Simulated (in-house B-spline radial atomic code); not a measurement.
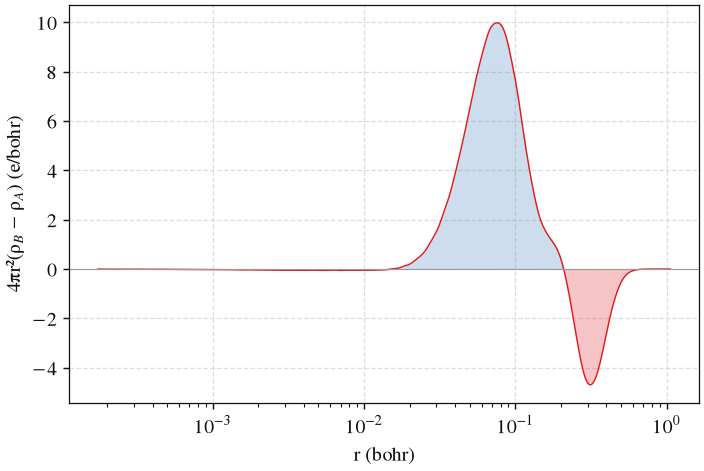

Mc¹⁰¹⁺ (Z = 115, 14 electrons) was computed in two configurations: [Ne] 3s1 3p2 3d1 (open shells shared over both j by 2j + 1); [Ne] 3s1 3p2 5f1 (open shells shared over both j by 2j + 1). Theory: Dirac-Hartree-Fock, average of configuration, Fermi nucleus, basis-set limit (computed with an in-house B-spline radial code).

The plot shows the radial density of run B less that of run A; on the logarithmic r axis, areas aren't charges.

> Assign A and B and describe the change of the density.

A is [Ne] 3s1 3p2 5f1 (open shells shared over both j by 2j + 1); B is [Ne] 3s1 3p2 3d1 (open shells shared over both j by 2j + 1). B holds 0.80 electrons more than A where the difference is positive (most at r = 0.076 bohr) and 0.80 electrons fewer where it is negative (most at r = 0.31 bohr), with no net change. The energy of B less that of A is −10.86 keV.

Timing: of two timed runs behind this, the shorter took 0.38 s of wall time and the longer 0.42 s, on one thread (processor not recorded).
